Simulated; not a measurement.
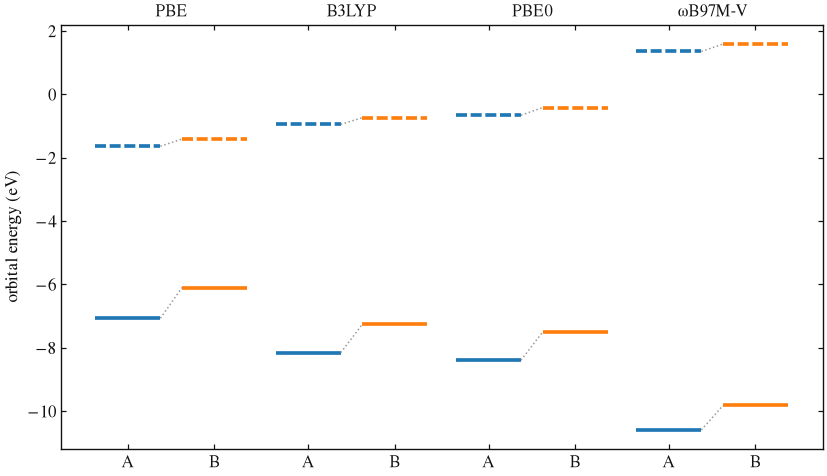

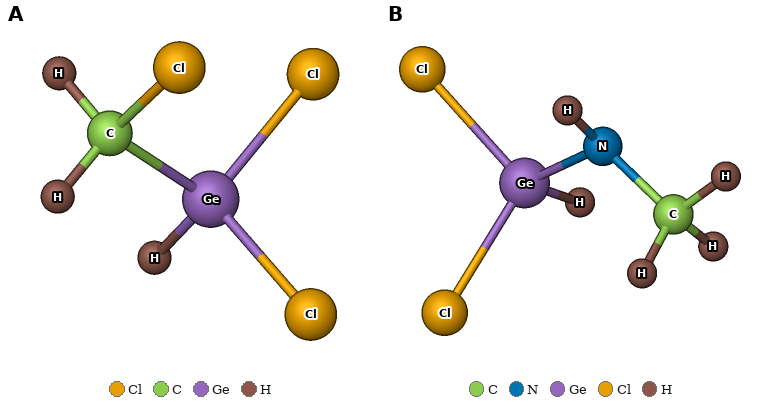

One change: A, CH₃Cl₃Ge (SMILES Cl[CH2][GeH]([Cl])[Cl]), becomes B, CH₅Cl₂GeN (SMILES C[NH][GeH]([Cl])[Cl]). CH₂Cl (bound through C) on Ge is replaced by CH₄N (bound through N). HOMO (solid) and LUMO (dashed) computed in def2-TZVPP at PBE0-D4/def2-TZVP geometries, both minima by their frequencies, gas phase. Empty levels above zero depend strongly on the basis.

Q: What does the change do to HOMO and LUMO?

A: PBE: the HOMO rises by 0.97 eV, the LUMO rises by 0.23 eV, and the separation goes from 5.43 to 4.69 eV. B3LYP: the HOMO rises by 0.89 eV, the LUMO rises by 0.21 eV, and the separation goes from 7.20 to 6.52 eV. PBE0: the HOMO rises by 0.89 eV, the LUMO rises by 0.24 eV, and the separation goes from 7.73 to 7.08 eV. ωB97M-V: the HOMO rises by 0.77 eV, the LUMO rises by 0.23 eV, and the separation goes from 11.95 to 11.41 eV.

Q: Do the functionals agree on the effect?

A: They agree on the direction for both levels; the HOMO shift lies between 0.77 and 0.97 eV and the LUMO shift between 0.21 and 0.24 eV, while the separations themselves differ by up to 6.7 eV between functionals.

Known limits of this run: one conformer of each flexible molecule.
